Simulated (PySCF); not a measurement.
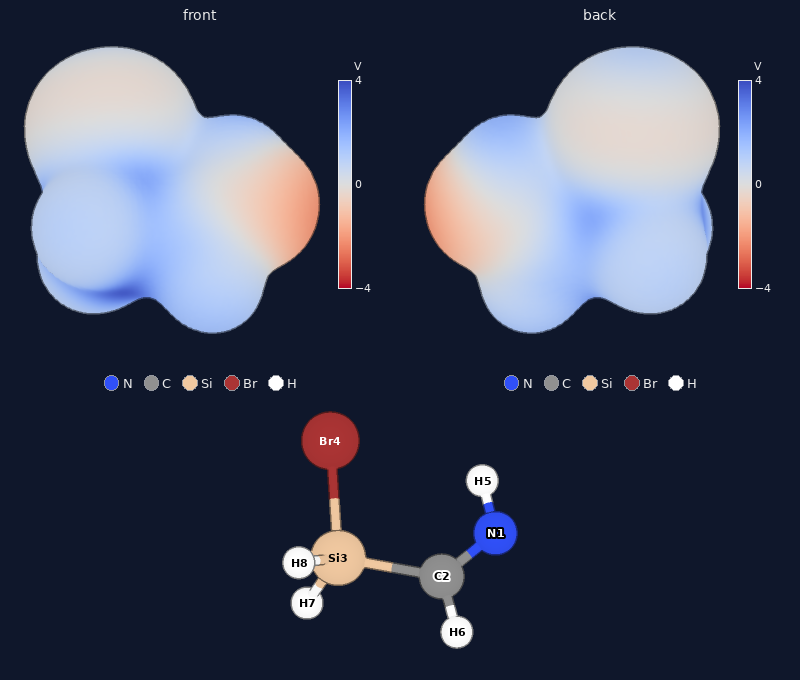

The picture shows: CH₄BrNSi (SMILES [H]/N=C\[SiH2]Br). The electrostatic potential painted on the density surface at 0.004 e/bohr³, seen from the front and from behind; red is negative and blue positive. The bare structure is drawn below in the same view.

Geometry: GFN2-xTB.

The calculation used CAM-B3LYP/def2-SVPD, SCF density, gas phase in PySCF.

```
atom    x (Å)    y (Å)    z (Å)
   N   1.8504   0.0865   0.0078
   C   0.8133  -0.6192  -0.0056
  Si  -1.0138  -0.0694  -0.0085
  Br  -0.9568   2.1485   0.0060
   H   1.7027   1.0980   0.0190
   H   0.9917  -1.6939  -0.0176
   H  -1.6860  -0.4629  -1.2362
   H  -1.6924  -0.4782   1.2105
```

**Where is the surface potential most negative and most positive?**

The most negative region (about −2.0 V) lies over N1, the most positive (about +3.3 V) over Si3. Br4 shows a σ-hole: about +0.9 V at the tip opposite its bond, against about 0.0 V on its flanks. N1 is a likely acceptor of a hydrogen bond.

**What dipole moment does the calculation give?**

Its dipole moment is 2.18 D.

Timing: the TDDFT CAM-B3LYP/def2-SVPD run behind this (8 atoms in its input) took 20 s on one thread of Arm Neoverse V1, with a peak memory of 0.56 GiB. The host was shared with other jobs.
